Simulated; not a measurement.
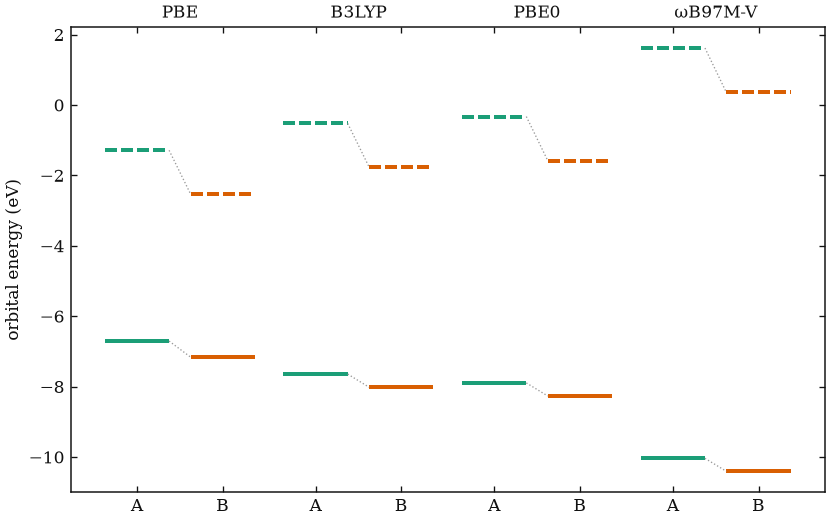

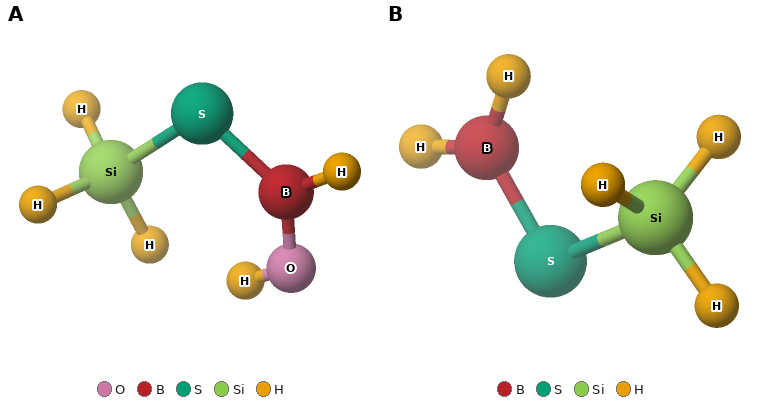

One change: A, BSiH₅SO (SMILES OBS[SiH3]), becomes B, BSiH₅S (SMILES BS[SiH3]). OH on B is replaced by H. HOMO (solid) and LUMO (dashed) computed in def2-TZVPP at PBE0-D4/def2-TZVP geometries, both minima by their frequencies, gas phase. Empty levels above zero depend strongly on the basis.

> What does the change do to HOMO and LUMO?

PBE: the HOMO falls by 0.46 eV, the LUMO falls by 1.24 eV, and the separation goes from 5.42 to 4.63 eV. B3LYP: the HOMO falls by 0.38 eV, the LUMO falls by 1.24 eV, and the separation goes from 7.12 to 6.26 eV. PBE0: the HOMO falls by 0.37 eV, the LUMO falls by 1.25 eV, and the separation goes from 7.57 to 6.69 eV. ωB97M-V: the HOMO falls by 0.37 eV, the LUMO falls by 1.26 eV, and the separation goes from 11.66 to 10.76 eV.

> Do the functionals agree on the effect?

They agree on the direction for both levels; the HOMO shift lies between −0.46 and −0.37 eV and the LUMO shift between −1.26 and −1.24 eV, while the separations themselves differ by up to 6.2 eV between functionals.

Caveats: one conformer of each flexible molecule.
